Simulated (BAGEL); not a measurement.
# HF/6-31G(d) (density fitting with qzvpp-jkfit, spherical functions) run of C3H4BCl (SMILES ClBC1C=C1)

What is the vertical ionisation energy of C3H4BCl at HF/6-31G* (density fitting with qzvpp-jkfit, spherical functions)? 

Program for the calculation: BAGEL 1.2.2.

2 further runs of the same task are left out: 2 that didn't finish.

### Step 1. The molecule

C3H4BCl has 9 atoms, charge 0, and is taken as a singlet. SMILES: `ClBC1C=C1`. The coordinates come from a GFN2-xTB relaxation. This is one conformer, not always the lowest.

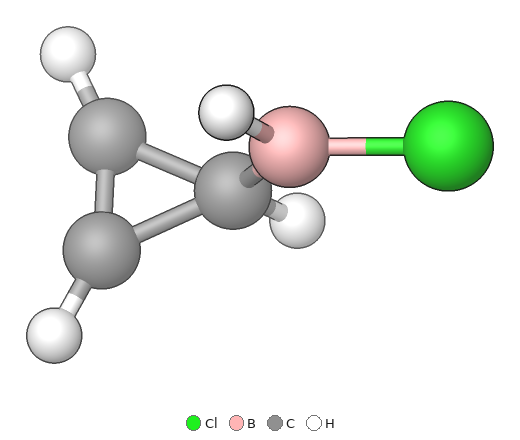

Viewed from a chosen angle; chlorine green, boron pink, carbon grey, hydrogen white.

### Step 2. A single-point energy at HF/6-31G(d) (density fitting with qzvpp-jkfit, spherical functions)

input.json reads:

```json
{ "bagel" : [

{
  "title" : "molecule",
  "basis" : "6-31gs.json",
  "df_basis" : "qzvpp-jkfit",
  "angstrom" : true,
  "geometry" : [
    { "atom" : "Cl", "xyz" : [       0.540070,       1.293370,      -2.535530 ] },
    { "atom" : "B", "xyz" : [      -0.156840,       0.945200,      -1.023000 ] },
    { "atom" : "C", "xyz" : [       0.367480,      -0.245270,      -0.198310 ] },
    { "atom" : "C", "xyz" : [      -0.566260,      -1.010190,       0.751790 ] },
    { "atom" : "C", "xyz" : [       0.283750,      -0.243440,       1.334630 ] },
    { "atom" : "H", "xyz" : [      -1.039200,       1.621410,      -0.646580 ] },
    { "atom" : "H", "xyz" : [       1.186080,      -0.836520,      -0.612910 ] },
    { "atom" : "H", "xyz" : [      -1.361990,      -1.710390,       0.743850 ] },
    { "atom" : "H", "xyz" : [       0.746910,       0.185840,       2.186060 ] }
  ]
},

{
  "title" : "hf"
},

{
  "title" : "print",
  "file" : "orbitals.molden",
  "orbitals" : true
}

]}
```

The basis set 6-31G* is read from a file made from the Basis Set Exchange's data (not shown).

Run with:

```sh
$ BAGEL_NUM_THREADS=1 BAGEL input.json > input.out
```

Standard output:

```text
* using 1 threads per process

  ===============================================================
  ===============================================================

  *** Geometry ***

  { "atom" : "Cl", "xyz" : [      1.020584,      2.444115,     -4.791457 ] },
  { "atom" : "B", "xyz" : [     -0.296385,      1.786169,     -1.933190 ] },
  { "atom" : "C", "xyz" : [      0.694437,     -0.463493,     -0.374752 ] },
  { "atom" : "C", "xyz" : [     -1.070076,     -1.908982,      1.420677 ] },
  { "atom" : "C", "xyz" : [      0.536210,     -0.460035,      2.522085 ] },
  { "atom" : "H", "xyz" : [     -1.963803,      3.064021,     -1.221859 ] },
  { "atom" : "H", "xyz" : [      2.241366,     -1.580794,     -1.158232 ] },
  { "atom" : "H", "xyz" : [     -2.573788,     -3.232169,      1.405673 ] },
  { "atom" : "H", "xyz" : [      1.411455,      0.351187,      4.131055 ] },

  Number of auxiliary basis functions:      500

  Since a DF basis is specified, we compute 2- and 3-index integrals:
    o Being stored without compression. Storage requirement is 0.027 GB

  Number of basis functions:       82
  Number of electrons      :       44

    * METHOD: MOLECULE                             0.22

  *** RHF ***

  === Nuclear Repulsion ===
   170.2990758592

      * DIIS with orbital gradients will be used.

  === RHF iteration (6-31gs.json) ===
      0       -599.93826483          0.01250824           0.05
      1       -600.02240619          0.00448267           0.05
      2       -600.03118789          0.00150535           0.05
      3       -600.03241416          0.00018134           0.05
      4       -600.03244698          0.00006810           0.05
      5       -600.03245189          0.00002276           0.05
      6       -600.03245237          0.00000633           0.05
      7       -600.03245241          0.00000169           0.05
      8       -600.03245242          0.00000037           0.05
      9       -600.03245242          0.00000015           0.05
     10       -600.03245242          0.00000006           0.05
     11       -600.03245242          0.00000002           0.05
     12       -600.03245242          0.00000001           0.05
    * SCF iteration converged.

    * Permanent dipole moment:
           (    0.196960,     0.415651,    -0.853701) a.u.

    * METHOD: HF                                   0.80

    * METHOD: PRINT                                0.01

  ===============================================================
```

Run time: 1.2 s. Hardware: 1 thread of Arm Neoverse V2, shared host; peak memory 0.12 GiB.

### Step 3. The doublet cation

input.json, as its differences from that of step 2:

```diff
@@ -21,3 +21,5 @@
 {
-  "title" : "hf"
+  "title" : "uhf",
+  "charge" : 1,
+  "nopen" : 1
 },
```

The basis set 6-31G* is read from a file made from the Basis Set Exchange's data (not shown).

Run with:

```sh
$ BAGEL_NUM_THREADS=1 BAGEL input.json > input.out
```

Standard output:

```text
* using 1 threads per process

  ===============================================================
  ===============================================================

  *** Geometry ***

  { "atom" : "Cl", "xyz" : [      1.020584,      2.444115,     -4.791457 ] },
  { "atom" : "B", "xyz" : [     -0.296385,      1.786169,     -1.933190 ] },
  { "atom" : "C", "xyz" : [      0.694437,     -0.463493,     -0.374752 ] },
  { "atom" : "C", "xyz" : [     -1.070076,     -1.908982,      1.420677 ] },
  { "atom" : "C", "xyz" : [      0.536210,     -0.460035,      2.522085 ] },
  { "atom" : "H", "xyz" : [     -1.963803,      3.064021,     -1.221859 ] },
  { "atom" : "H", "xyz" : [      2.241366,     -1.580794,     -1.158232 ] },
  { "atom" : "H", "xyz" : [     -2.573788,     -3.232169,      1.405673 ] },
  { "atom" : "H", "xyz" : [      1.411455,      0.351187,      4.131055 ] },

  Number of auxiliary basis functions:      500

  Since a DF basis is specified, we compute 2- and 3-index integrals:
    o Being stored without compression. Storage requirement is 0.027 GB

  Number of basis functions:       82
  Number of electrons      :       44

    * METHOD: MOLECULE                             0.22

  *** Open-shell HF ***

  === Nuclear Repulsion ===
   170.2990758592

      * DIIS with orbital gradients will be used.

  === UHF iteration (6-31gs.json) ===
      0       -599.61222630          0.02189898           0.10
      1       -599.69787904          0.00638089           0.10
      2       -599.70837843          0.00288998           0.10
      3       -599.71159818          0.00165860           0.10
      4       -599.71386395          0.00113360           0.10
      5       -599.71580261          0.00044909           0.10
      6       -599.71595929          0.00023015           0.10
      7       -599.71600239          0.00011784           0.10
      8       -599.71601691          0.00006558           0.10
      9       -599.71602280          0.00003799           0.10
     10       -599.71602550          0.00001849           0.10
     11       -599.71602613          0.00000704           0.10
     12       -599.71602622          0.00000301           0.10
     13       -599.71602624          0.00000132           0.10
     14       -599.71602625          0.00000065           0.10
     15       -599.71602625          0.00000042           0.10
     16       -599.71602625          0.00000026           0.10
     17       -599.71602625          0.00000020           0.10
     18       -599.71602625          0.00000013           0.10
     19       -599.71602625          0.00000008           0.10
     20       -599.71602625          0.00000004           0.10
     21       -599.71602625          0.00000002           0.10
     22       -599.71602625          0.00000001           0.10
     23       -599.71602625          0.00000001           0.10
    * SCF iteration converged.

    * S^2 (UHF) is 0.7584

    * Permanent dipole moment:
           (    0.465226,     1.710018,    -2.982175) a.u.

    * METHOD: UHF                                  2.64

    * METHOD: PRINT                                0.01

  ===============================================================
```

Wall time 3.3 s (1 thread of Arm Neoverse V2, shared host); peak memory 0.12 GiB.

### Step 4. Summary of results

Level: HF/6-31G* (density fitting with qzvpp-jkfit, spherical functions).

```
                                          quantity          value
                     singlet C3H4BCl: total energy  -600.03245 Eh
                    singlet C3H4BCl: dipole moment         2.46 D
                      singlet C3H4BCl: HOMO energy       -9.87 eV
                      singlet C3H4BCl: LUMO energy        2.89 eV
                    singlet C3H4BCl: HOMO–LUMO gap       12.76 eV
                      doublet cation: total energy  -599.71603 Eh
                              doublet cation: ⟨S²⟩          0.758
vertical ionisation energy (to the doublet cation)       8.610 eV
```

What this shows: Removing an electron at fixed nuclei costs 8.61 eV (831 kJ/mol). The negative HOMO energy of the first species, 9.87 eV, lies 1.26 eV above that difference.
